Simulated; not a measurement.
# FH3SeSi: ladder of basis sets, by script

Wanted for FH3SeSi: a ladder of basis sets.

Computed with the Python package of the program. The levels of theory stand in the script.

### Step 1. Starting point

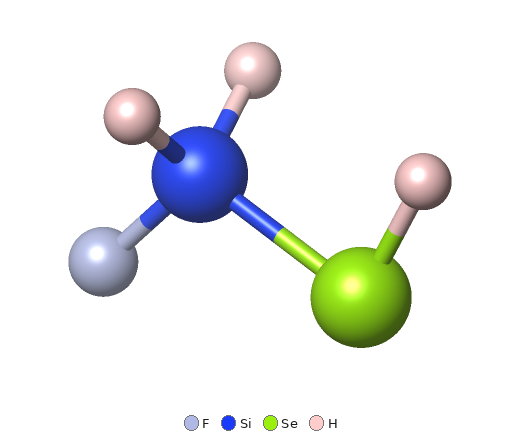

The starting structure, viewed from a chosen angle; fluorine light blue, silicon blue, selenium green, hydrogen pink.

The script holds or builds the structure itself.

### Step 2. Script

basis_fh3sesi.py reads:

```python
"""Basis-set convergence for FH3SeSi."""

import dft as az


def main() -> None:
    geometry = (
        az.Crystal.molecule()
        .atom("F", [-1.9404, 0.5205, -0.4063])
        .atom("Si", [-0.4057, -0.0073, -0.3909])
        .atom("Se", [0.4865, 0.4133, 1.6402])
        .atom("H", [-0.322, -1.4421, -0.6474])
        .atom("H", [0.3852, 0.6714, -1.4466])
        .atom("H", [1.8385, -0.2198, 1.2048])
    )

    setup = geometry.calculation().functional("pbe0")

    energies = {}
    for basis in ["cc-pVDZ", "cc-pVTZ"]:
        summary = setup.basis(gaussian=basis).run().report
        size = summary["n_frozen"] + summary["n_occupied"][0] + summary["n_virtual"][0]
        energies[basis] = (summary["reference_energy_ev"] / 27.211386246, summary["free_energy_ev"] / 27.211386246)
        print(f"{basis:14s} {size:4d} orbitals  reference {energies[basis][0]:14.6f} Ha  total {energies[basis][1]:14.6f} Ha")

    last = energies["cc-pVTZ"][1]
    for basis, (_, total) in energies.items():
        print(f"{basis:14s} lies {27.211386 * (total - last):9.4f} eV above cc-pVTZ")


if __name__ == "__main__":
    main()
```

### Step 3. The calls as engine input

The engine receives this input (first run):

```yaml
crystal:
  periodic: [false, false, false]
  atoms:
    - { symbol: F, position_ang: [-1.9404, 0.5205, -0.4063] }
    - { symbol: Si, position_ang: [-0.4057, -0.0073, -0.3909] }
    - { symbol: Se, position_ang: [0.4865, 0.4133, 1.6402] }
    - { symbol: H, position_ang: [-0.322, -1.4421, -0.6474] }
    - { symbol: H, position_ang: [0.3852, 0.6714, -1.4466] }
    - { symbol: H, position_ang: [1.8385, -0.2198, 1.2048] }
basis:
  gaussian:
    orbitals: cc-pVDZ
hamiltonian:
  xc: pbe0
```

### Step 4. Running it

On the command line:

```
python basis_fh3sesi.py
```

What it wrote:

```text
cc-pVDZ          74 orbitals  reference   -2792.225321 Ha  total   -2792.225321 Ha
cc-pVTZ         149 orbitals  reference   -2792.359284 Ha  total   -2792.359284 Ha
cc-pVDZ        lies    3.6453 eV above cc-pVTZ
cc-pVTZ        lies    0.0000 eV above cc-pVTZ
```

Wall time 6.9 s (1 thread of Arm Neoverse V1, shared host); peak memory 0.36 GiB.

### Step 5. Inputs of later runs

The engine's inputs for the other runs:

Run 2, against run 1:

```diff
@@ -12 +12 @@
-    orbitals: cc-pVDZ
+    orbitals: cc-pVTZ
```

### Step 6. Run by run

The 2 runs, in the order started:

```
run    basis  energy (eV)  SCF cycles  CPU time (s)
  1  cc-pVDZ  -75980.3217          15           2.4
  2  cc-pVTZ  -75983.9670          16           4.1
```

### Step 7. Outcome

| quantity | value |
| --- | --- |
| runs compared | 2 |

What this shows: Against cc-pVDZ: cc-pVTZ -134.0 mHa. The last step alone is -133.96 mHa. From the first set to the last the time grows from 2.4 to 4.1 s. The drop along the ladder measures the basis error, and is no property of the molecule. The geometry is a force-field or estimated start, not a minimum of this method, and the last set is no limit. Much of the fall in a total is atomic energy, which cancels in bond and reaction energies. For Al to Cl the sets with a tight d function, cc-pV(X+d)Z, are usual.
